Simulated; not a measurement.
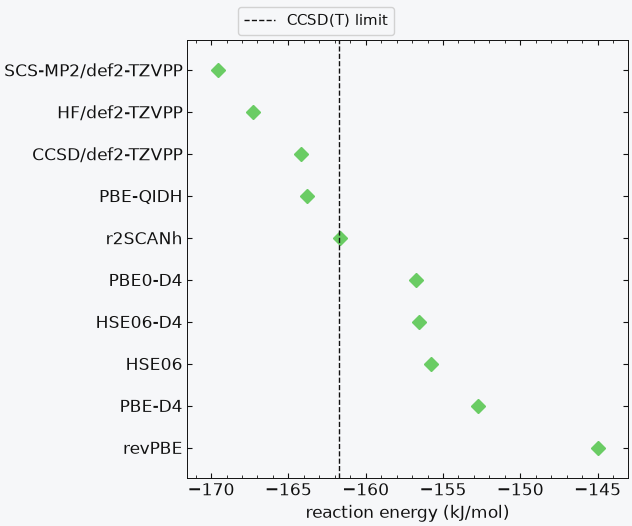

Electronic reaction energy of CH₆BClSi (CB([SiH3])Cl) + CH₅N (CN) → C₂H₇BClN (CNB(C)Cl) + SiH₄ ([SiH4]) (SMILES in brackets) at several levels (functionals in def2-TZVPP unless a basis is named), isolated molecules at PBE0-D4 triple-zeta geometries, minima by their frequencies, no zero-point or thermal terms. The line is frozen-core CCSD(T) at the basis limit (MP2 extrapolated from triple and quadruple zeta, plus CCSD(T) less MP2 in a smaller set). PBE-QIDH holds a correlation term that converges slowly with the basis, so part of the distance to the limit is basis error. No dispersion term is added to PBE-QIDH, r2SCANh, HSE06 and revPBE. The distance of SCS-MP2/def2-TZVPP and CCSD/def2-TZVPP to the limit includes basis error.

Q: Which level comes closest to the line (CCSD(T) limit), and which misses most?

A: Closest r2SCANh (−161.7 kJ/mol), against −161.7 kJ/mol; farthest revPBE (−145.0 kJ/mol).

Q: Give the values.

A:
| level | kJ/mol | less CCSD(T) limit |
| --- | --- | --- |
| SCS-MP2/def2-TZVPP | −169.6 | −7.8 |
| HF/def2-TZVPP | −167.3 | −5.5 |
| CCSD/def2-TZVPP | −164.2 | −2.5 |
| PBE-QIDH | −163.8 | −2.0 |
| r2SCANh | −161.7 | 0.1 |
| PBE0-D4 | −156.8 | 5.0 |
| HSE06-D4 | −156.6 | 5.2 |
| HSE06 | −155.8 | 5.9 |
| PBE-D4 | −152.7 | 9.0 |
| revPBE | −145.0 | 16.7 |
| CCSD(T) limit | −161.7 | 0.0 |

Note: one conformer of each flexible molecule.
